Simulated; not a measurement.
# Work function of Fe(100)

A slab of Fe(100) between vacuum on both sides (PBEsol, 14 × 14 k-points in the plane). The curve is the electrostatic potential energy of an electron, averaged over planes parallel to the surface; zero is the Fermi level.

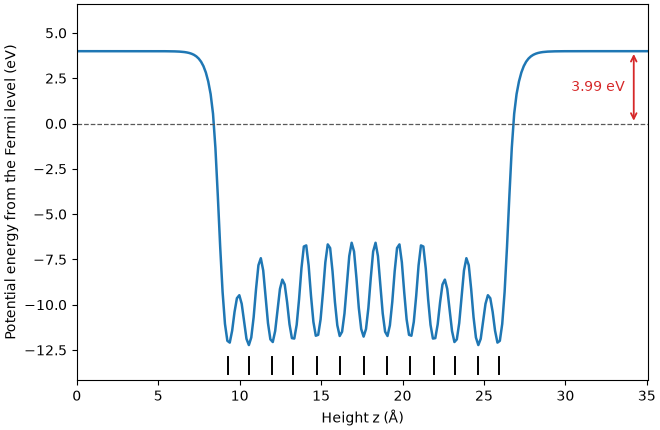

Away from the slab the potential is flat, and its height above the Fermi level is the work function: 3.99 eV on both faces. The ticks at the foot mark the 13 atomic layers, 16.6 Å from the first to the last. Near the atoms the curve depends on how their cores are smoothed; only its flat parts count here.

Unless a measurement is named, the values are calculated.

Run time: 11 min on 4 threads of Arm Neoverse V1, shared host (SCF, bands and DOS, PBEsol, spin-polarised, Fe, 13 atoms, k-mesh 14×14×1, cutoff 420 eV).
